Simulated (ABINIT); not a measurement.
TeOs

Input

```
pp_dirpath "./"
pseudos "Te.GGA_PBE-JTH.xml, Os.GGA_PBE-JTH.xml"

acell 3*1.0 Angstrom
rprim
     3.2599410100     0.0000000000     0.0000000000
     0.0000000000     3.2599410100     0.0000000000
     0.0000000000     0.0000000000     3.5081937800
ntypat 2
znucl 52 76
natom 2
typat 1 2
xred
     0.5000000000     0.5000000000     0.5000000000
     0.0000000000     0.0000000000     0.0000000000
chkprim 0
chksymtnons 0
tolsym 1.0e-6

ecut 15.0
pawecutdg 30.0

kptopt 1
ngkpt 7 7 7
nshiftk 1
shiftk 0.0 0.0 0.0

ixc 11

nband 11
occopt 3
tsmear 0.00183747

nstep 100
tolvrs 1.0e-9

iomode 3
prtwf 0
prteig 0
prtebands 0
enunit 1
prtden 1
prtvha 1
prtvclmb 1
prtpot 1
```

Run with:

```sh
abinit run.abi > log 2>&1
```

Below, planes, directions and counts refer to the conventional cell (a = 3.26 Å, b = 3.26 Å, c = 3.51 Å, α = 90.00°, β = 90.00°, γ = 90.00°).

Space group P4/mmm; a generated structure, not necessarily the stable one.

Level of theory: Kohn-Sham DFT of a periodic cell, PBE, JTH PAW PBE v2.0 (ABINIT).

Predict the valence pseudo-density between the atoms.

Te–Os (2.90 Å): the density is about 0.33 e/Å³ at the midpoint.

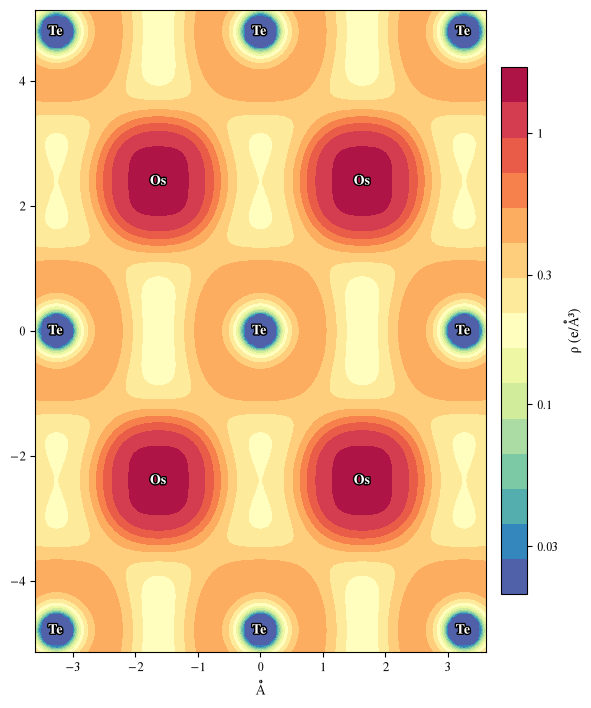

Computed valence pseudo-density on the (101) plane of the conventional cell. 

The density is the valence pseudo-density of a PAW calculation; it isn't the true density close to the nuclei.

Time and hardware: the ABINIT run behind this (2 atoms in its input) took 8.4 s of wall time on one thread of Arm Neoverse V2. The host was shared, so the time is rough.
